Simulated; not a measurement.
Run report: SiHOF, geometry relaxation

The run: geometry relaxation of SiHOF. Method and program: B3LYP/def2-SVP, RKS.

Figures and captions count atoms from 1; the log counts them from 0 in places.

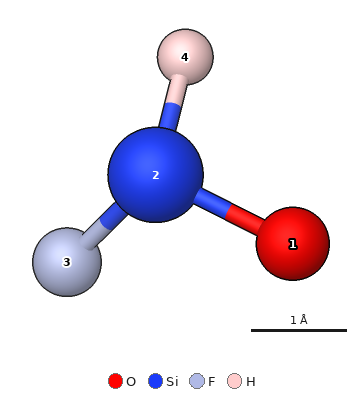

Fig. 1: The structure as given in the input (ball-and-stick view, seen at a tilt; atoms are numbered from 1 in the order of the input). Bond lengths as drawn: F–Si 1.60 Å, H–Si 1.49 Å and O–Si 1.64 Å.

**Input**
```yaml
basis:
  gaussian:
    orbitals: def2-SVP
crystal:
  periodic: [false, false, false]
  atoms:
    - symbol: O
      position_ang: [-0.615200, -0.884600, -0.276300]
    - symbol: Si
      position_ang: [0.283900, 0.245700, 0.493100]
    - symbol: F
      position_ang: [0.207000, 1.646500, -0.283100]
    - symbol: H
      position_ang: [1.688800, -0.242600, 0.404400]
hamiltonian:
  xc: {name: B3LYP}
relax: {}
```

Run on 1 thread of Arm Neoverse V2, 24 GiB of memory available, shared host.

Command:
```bash
dft run input.yaml --threads 1 --pin off --max-ram 3480MiB --events-out events.jsonl --progress --plain --runs-dir runs
```

**Log**
```
The last accepted step is kept in runs//last_step.txt (removed where the run ends without a failure and the disk answers)
Functional definition: B3LYP
  name "B3LYP"
  parameter a0 = 0.2
  parameter ax = 0.72
  parameter ac = 0.81
  exchange = (1 - a0 - ax)*slater_x + ax*b88_x + a0*exact_x
  correlation = (1 - ac)*vwn_rpa_c + ac*lyp_c
500 factors; integrals over basis functions are off by at most 3.2e-4 eV
mean field evaluation 1: about -12641.1923 eV, gradient 7.0e1 eV
mean field evaluation 2: about -12509.7907 eV, gradient 2.0e2 eV
mean field evaluation 4: about -12649.4208 eV, gradient 3.6e1 eV
mean field evaluation 8: about -12651.6739 eV, gradient 1.7e-1 eV
mean field evaluation 16: about -12651.6747 eV, gradient 2.8e-5 eV
mean field -12651.67466775 eV, -464.9404684266 hartree, gradient 2.8e-5 eV, S^2 0.000000; 0 other end points of the search recorded, 0 dependent functions left out
the calculation of the forces begins
reference -12651.67483124 eV, -464.9404744349 hartree; 16, 16 occupied and 35, 35 virtual orbitals, 500 factors
relax step   1: F+E_penalty+E_count = -12651.67466775 eV  Δ(F+E_penalty+E_count) = +0.000e0 eV  max|allowed force component| = 4.430e0 eV/Å  Δτ_max = 0.0000 Å  (27 SCF iters, accepted)
these checks for a lower state are left out or cut short: starts, cluster_reference, orbital_swaps, neighbouring_geometries, increment
500 factors; integrals over basis functions are off by at most 4.0e-4 eV
mean field -12652.46968050 eV, -464.9696846066 hartree, gradient 1.0e-5 eV, S^2 0.000000; 0 other end points of the search recorded, 0 dependent functions left out
the calculation of the forces begins
reference -12652.46984605 eV, -464.9696906902 hartree; 16, 16 occupied and 35, 35 virtual orbitals, 500 factors
relax step   2: F+E_penalty+E_count = -12652.46968050 eV  Δ(F+E_penalty+E_count) = -7.950e-1 eV  max|allowed force component| = 3.372e0 eV/Å  Δτ_max = 0.1975 Å  (34 SCF iters, accepted)
these checks for a lower state are left out or cut short: starts, cluster_reference, orbital_swaps, neighbouring_geometries, increment
500 factors; integrals over basis functions are off by at most 4.1e-4 eV
mean field -12653.04982978 eV, -464.9910046993 hartree, gradient 1.5e-5 eV, S^2 0.000000; 0 other end points of the search recorded, 0 dependent functions left out
the calculation of the forces begins
reference -12653.04999822 eV, -464.9910108894 hartree; 16, 16 occupied and 35, 35 virtual orbitals, 500 factors
relax step   3: F+E_penalty+E_count = -12653.04982978 eV  Δ(F+E_penalty+E_count) = -5.801e-1 eV  max|allowed force component| = 8.764e-1 eV/Å  Δτ_max = 0.2000 Å  (28 SCF iters, accepted)
these checks for a lower state are left out or cut short: starts, cluster_reference, orbital_swaps, neighbouring_geometries, increment
500 factors; integrals over basis functions are off by at most 4.1e-4 eV
mean field evaluation 32: about -12652.9850 eV, gradient 5.4e0 eV
mean field -12653.07626478 eV, -464.9919761676 hartree, gradient 1.4e-5 eV, S^2 0.000000; 0 other end points of the search recorded, 0 dependent functions left out
the calculation of the forces begins
reference -12653.07643271 eV, -464.9919823389 hartree; 16, 16 occupied and 35, 35 virtual orbitals, 500 factors
relax step   4: F+E_penalty+E_count = -12653.07626478 eV  Δ(F+E_penalty+E_count) = -2.643e-2 eV  max|allowed force component| = 4.869e-1 eV/Å  Δτ_max = 0.0726 Å  (27 SCF iters, accepted)
these checks for a lower state are left out or cut short: starts, cluster_reference, orbital_swaps, neighbouring_geometries, increment
500 factors; integrals over basis functions are off by at most 4.1e-4 eV
mean field -12653.08096915 eV, -464.9921490501 hartree, gradient 2.7e-5 eV, S^2 0.000000; 0 other end points of the search recorded, 0 dependent functions left out
the calculation of the forces begins
reference -12653.08113742 eV, -464.9921552336 hartree; 16, 16 occupied and 35, 35 virtual orbitals, 500 factors
relax step   5: F+E_penalty+E_count = -12653.08096915 eV  Δ(F+E_penalty+E_count) = -4.704e-3 eV  max|allowed force component| = 6.075e-2 eV/Å  Δτ_max = 0.0164 Å  (23 SCF iters, accepted)
these checks for a lower state are left out or cut short: starts, cluster_reference, orbital_swaps, neighbouring_geometries, increment
500 factors; integrals over basis functions are off by at most 4.1e-4 eV
mean field -12653.08108009 eV, -464.9921531269 hartree, gradient 2.7e-5 eV, S^2 0.000000; 0 other end points of the search recorded, 0 dependent functions left out
the calculation of the forces begins
reference -12653.08124839 eV, -464.9921593119 hartree; 16, 16 occupied and 35, 35 virtual orbitals, 500 factors
relax step   6: F+E_penalty+E_count = -12653.08108009 eV  Δ(F+E_penalty+E_count) = -1.109e-4 eV  max|allowed force component| = 1.696e-2 eV/Å  Δτ_max = 0.0031 Å  (21 SCF iters, accepted)
these checks for a lower state are left out or cut short: starts, cluster_reference, orbital_swaps, neighbouring_geometries, increment
500 factors; integrals over basis functions are off by at most 4.1e-4 eV
mean field -12653.08108650 eV, -464.9921533626 hartree, gradient 4.3e-5 eV, S^2 0.000000; 0 other end points of the search recorded, 0 dependent functions left out
the calculation of the forces begins
reference -12653.08125478 eV, -464.9921595466 hartree; 16, 16 occupied and 35, 35 virtual orbitals, 500 factors
relax step   7: F+E_penalty+E_count = -12653.08108650 eV  Δ(F+E_penalty+E_count) = -6.413e-6 eV  max|allowed force component| = 9.212e-3 eV/Å  Δτ_max = 0.0011 Å  (19 SCF iters, accepted)
500 factors; integrals over basis functions are off by at most 4.1e-4 eV
mean field evaluation 64: about -12653.0811 eV, gradient 1.6e-2 eV
```

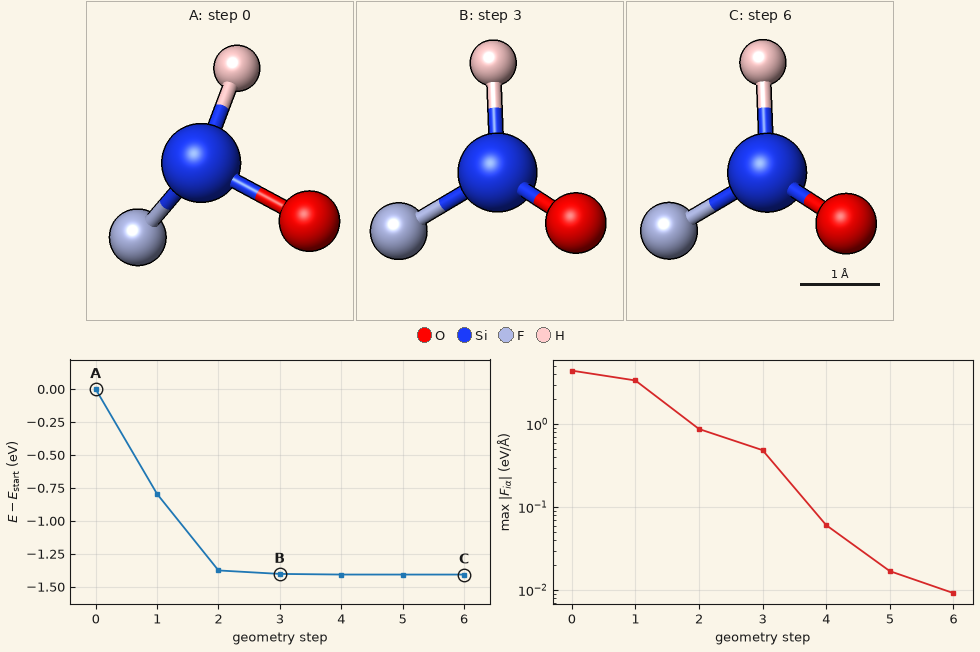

Fig. 2: Frames of the relaxation (ball-and-stick view, seen at a tilt) above the curves, on which the letters mark them (the first geometry is step 0 here and step 1 in the log).

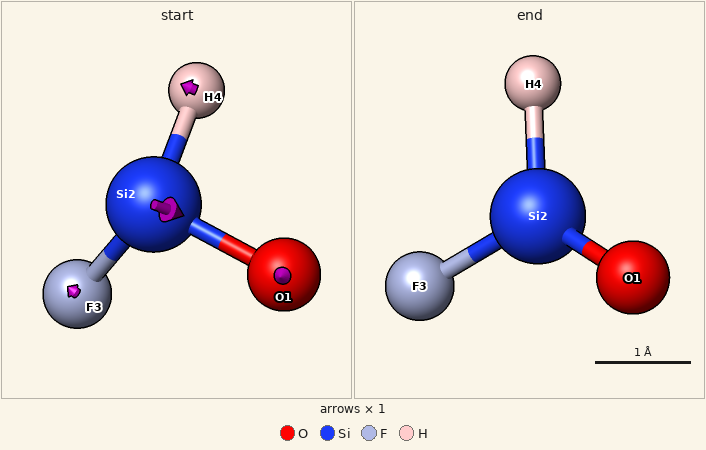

Fig. 3: Before (left) and after (right) the relaxation, at one scale (ball-and-stick view, seen at a tilt). The pink arrows give the displacements, at true length. Over 6 geometry steps the energy falls by 1.406 eV. The largest force component goes from 4.4 to 0.0092 eV/Å. The atom that moves furthest after the best rigid fit is Si2 (0.44 Å). By element the largest moves are Si 0.44 Å, O 0.19 Å, H 0.19 Å, F 0.15 Å. Among the contacts that change: O1–Si2 1.636 → 1.523 Å, Si2–H4 1.490 → 1.474 Å, Si2–F3 1.603 → 1.608 Å. Among the angles that change: O1–Si2–H4 105.3° → 128.6°, O1–Si2–F3 110.5° → 126.0°, F3–Si2–H4 107.6° → 105.4°. (Atoms are counted from 1 in the order of the input.)

```
mean field -12653.08108650 eV, -464.9921533626 hartree, gradient 4.3e-5 eV, S^2 0.000000; 1 other end points of the search recorded, 0 dependent functions left out
the calculation of the forces begins
reference -12653.08125478 eV, -464.9921595466 hartree; 16, 16 occupied and 35, 35 virtual orbitals, 500 factors
Total energy: -12653.08125478 eV, -464.9921595466 hartree
Atom 0 at    -0.758322    -0.909964    -0.148255 Å, force     0.005372     0.000567     0.001625 eV/Å
Atom 1 at     0.351814     0.106759     0.082244 Å, force    -0.009212     0.007620    -0.003813 eV/Å
Atom 2 at     0.241016     1.694524    -0.145831 Å, force     0.002142    -0.006354     0.001440 eV/Å
Atom 3 at     1.729992    -0.126319     0.549942 Å, force     0.001698    -0.001832     0.000748 eV/Å
Dipole moment:     0.559931     0.205556     0.153559 e Å
```

**Trajectory as extended XYZ (Å, eV, eV/Å), 7 frames, from step=1 to step=7**
```
4
Properties=species:S:1:pos:R:3:forces:R:3 step=1 energy=-12651.67467
O    -0.6152   -0.8846   -0.2763    1.2469   2.1267   2.6904
Si    0.2839    0.2457    0.4931   -1.5802  -3.6378  -4.4302
F     0.2070    1.6465   -0.2831    0.0981   1.0781   0.7299
H     1.6888   -0.2426    0.4044    0.2352   0.4330   1.0098
4
Properties=species:S:1:pos:R:3:forces:R:3 step=2 energy=-12652.46968
O    -0.7305   -0.8880   -0.2398    2.2314   2.1929   1.9843
Si    0.3450    0.1792    0.3174   -2.2671  -2.4677  -3.3724
F     0.1652    1.6993   -0.2454    0.4910  -0.3162   0.9076
H     1.7847   -0.2255    0.5058   -0.4554   0.5910   0.4805
4
Properties=species:S:1:pos:R:3:forces:R:3 step=3 energy=-12653.04983
O    -0.7408   -0.9226   -0.1643   -0.5670  -0.3362   0.0450
Si    0.3232    0.1112    0.1306    0.8381   0.8764  -0.4134
F     0.2539    1.7090   -0.1615   -0.1004  -0.5892   0.2320
H     1.7282   -0.1325    0.5333   -0.1707   0.0489   0.1365
4
Properties=species:S:1:pos:R:3:forces:R:3 step=4 energy=-12653.07626
O    -0.7528   -0.9080   -0.1402    0.1015   0.0658  -0.0354
Si    0.3640    0.1090    0.0706   -0.4869  -0.0417   0.0009
F     0.2345    1.6975   -0.1432    0.0655  -0.0197  -0.0215
H     1.7189   -0.1335    0.5509    0.3199  -0.0043   0.0560
4
Properties=species:S:1:pos:R:3:forces:R:3 step=5 energy=-12653.08097
O    -0.7564   -0.9106   -0.1475    0.0042   0.0092   0.0000
Si    0.3526    0.1078    0.0823   -0.0497   0.0419  -0.0203
F     0.2397    1.6968   -0.1465    0.0137  -0.0607   0.0116
H     1.7285   -0.1290    0.5498    0.0318   0.0097   0.0087
4
Properties=species:S:1:pos:R:3:forces:R:3 step=6 energy=-12653.08108
O    -0.7578   -0.9108   -0.1480   -0.0012   0.0055  -0.0012
Si    0.3510    0.1074    0.0819    0.0123  -0.0170   0.0063
F     0.2418    1.6948   -0.1456   -0.0061   0.0114  -0.0034
H     1.7295   -0.1263    0.5498   -0.0050   0.0001  -0.0017
4
Properties=species:S:1:pos:R:3:forces:R:3 step=7 energy=-12653.08109
O    -0.7583   -0.9100   -0.1483    0.0054   0.0006   0.0016
Si    0.3518    0.1068    0.0822   -0.0092   0.0076  -0.0038
F     0.2410    1.6945   -0.1458    0.0021  -0.0064   0.0014
H     1.7300   -0.1263    0.5499    0.0017  -0.0018   0.0007
```

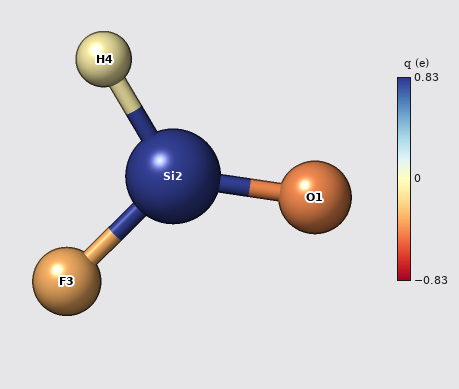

Fig. 4: Mulliken charges, as the colour of each atom (ball-and-stick view, seen at a tilt; atoms are numbered from 1 in the order of the input). By element: O −0.41, Si +0.79, F −0.31 and H −0.07 e.

**Results in brief**

| quantity | value |
| --- | --- |
| outcome | converged |
| total energy | −464.992160 hartree |
| basis functions | 51 |
| largest force | 0.013 eV/Å |
| SCF solution under orbital rotations | stable |
| dipole moment | 2.96 D |
| wall time | 7.5 s |
| peak memory | 0.12 GiB |
